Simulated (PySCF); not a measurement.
# GaBr: a changed input and its effect

System: GaBr, SMILES [Ga][Br].
Method of run A: GIAO PBE0/pcSseg-1 NMR shielding, non-relativistic, IEF-PCM dichloromethane (PySCF 2.14.0).

The geometry comes from this level: PBE0-D3(BJ)/def2-SVP. Text and figures count atoms from 1; the logs count them from 0 in places.

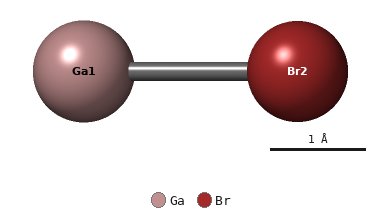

Fig. 1: The structure (ball-and-stick view, seen at a tilt; atoms are numbered from 1 in the order of the input). Sticks mark near contacts.

Input, run A:
```
{"job": {"kind": "nmr", "xc": "PBE0", "basis": "pcSseg-1", "solvent": "dichloromethane", "pop": true}, "charge": 0, "multiplicity": 1}
Ga     0.262549    -1.053446     0.472214
Br    -0.258857     1.054899    -0.486271
```

The first line tells a small driver script what to run in PySCF; the rest is the geometry in Å.

Hardware: 1 CPU thread, shared host.

Output (run A):
```
coarse grid: 14752 points
cycle   1  E = -4497.9866855923  dE = -1.774e+00  |g| = 1.080e+00  |ddm| = 1.519e+00
cycle   2  E = -4497.9664336932  dE =  2.025e-02  |g| = 9.838e-01  |ddm| = 1.133e+00
cycle   3  E = -4498.0509466139  dE = -8.451e-02  |g| = 1.983e-01  |ddm| = 6.803e-01
cycle   4  E = -4498.0539240884  dE = -2.977e-03  |g| = 2.898e-02  |ddm| = 9.732e-02
cycle   5  E = -4498.0539604665  dE = -3.638e-05  |g| = 3.488e-03  |ddm| = 1.324e-02
cycle   6  E = -4498.0539627329  dE = -2.266e-06  |g| = 1.033e-03  |ddm| = 6.080e-03
final grid: 26368 points
cycle   7  E = -4498.0539764186  dE = -2.984e-08  |g| = 1.323e-03  |ddm| = 2.815e-03
cycle   8  E = -4498.0539763628  dE =  5.577e-08  |g| = 1.627e-03  |ddm| = 2.901e-03
cycle   9  E = -4498.0539767007  dE = -3.379e-07  |g| = 1.122e-04  |ddm| = 1.386e-03
cycle  10  E = -4498.0539767025  dE = -1.801e-09  |g| = 2.398e-05  |ddm| = 9.057e-05
cycle  11  E = -4498.0539767026  dE = -9.641e-11  |g| = 2.527e-06  |ddm| = 2.690e-05
converged SCF energy = -4498.0539767026

GIAO shielding tensors (ppm)
atom      isotropic    diamagn.    paramagn.     s11        s22        s33       span
  0 Ga    1705.538    2635.400    -929.862   1236.662   1236.762   2643.190   1406.528
  1 Br    1858.059    3127.020   -1268.961   1221.581   1221.876   3130.721   1909.140
```

The input of run B differs as follows (lines with − go, lines with + come):
```diff
-"solvent": "dichloromethane"
-"pop": true
+"solvent": "methanol"
+"pop": false
```

Predict how the results change.

The total energy of run B is 0.6 kcal/mol lower: the change of the electrostatic solvation energy at this fixed geometry, without cavity or dispersion terms. The LUMO goes from −1.31 to −1.25 eV. The dipole moment goes from 3.38 to 3.53 D. Of all shieldings, the largest change is that of Br2, by +29.2 ppm. The number of SCF iterations is the same.

Output (run B):
```
coarse grid: 14752 points
cycle   1  E = -4497.9883648890  dE = -1.776e+00  |g| = 1.079e+00  |ddm| = 1.520e+00
cycle   2  E = -4497.9697970987  dE =  1.857e-02  |g| = 9.801e-01  |ddm| = 1.122e+00
cycle   3  E = -4498.0520445984  dE = -8.225e-02  |g| = 1.946e-01  |ddm| = 6.648e-01
cycle   4  E = -4498.0548426451  dE = -2.798e-03  |g| = 2.748e-02  |ddm| = 9.118e-02
cycle   5  E = -4498.0548751416  dE = -3.250e-05  |g| = 3.280e-03  |ddm| = 1.192e-02
cycle   6  E = -4498.0548770987  dE = -1.957e-06  |g| = 9.798e-04  |ddm| = 5.674e-03
final grid: 26368 points
cycle   7  E = -4498.0548908089  dE = -4.385e-08  |g| = 1.230e-03  |ddm| = 2.615e-03
cycle   8  E = -4498.0548907732  dE =  3.567e-08  |g| = 1.486e-03  |ddm| = 2.626e-03
cycle   9  E = -4498.0548910414  dE = -2.682e-07  |g| = 1.003e-04  |ddm| = 1.244e-03
cycle  10  E = -4498.0548910427  dE = -1.388e-09  |g| = 2.213e-05  |ddm| = 8.029e-05
cycle  11  E = -4498.0548910428  dE = -9.368e-11  |g| = 3.018e-06  |ddm| = 2.659e-05
converged SCF energy = -4498.0548910428

GIAO shielding tensors (ppm)
atom      isotropic    diamagn.    paramagn.     s11        s22        s33       span
  0 Ga    1720.339    2635.296    -914.957   1258.868   1258.998   2643.149   1384.281
  1 Br    1887.235    3127.147   -1239.912   1265.277   1265.656   3130.772   1865.495
```

The two runs side by side:

| quantity | run A | run B |
| --- | --- | --- |
| outcome | converged | converged |
| total energy (hartree) | −4498.053977 | −4498.054891 |
| HOMO (eV) | −7.07 | −7.03 |
| LUMO (eV) | −1.31 | −1.25 |
| dipole moment (D) | 3.38 | 3.53 |
| shielding of Ga1 (ppm) | 1705.5 | 1720.3 |
| shielding of Br2 (ppm) | 1858.1 | 1887.2 |
| SCF iterations | 11 | 11 |
| basis functions | 82 | 82 |
| wall time (shared host) | 11 s | 6.4 s |

For both runs: Spin–orbit coupling is left out, which matters for the heavy atoms.
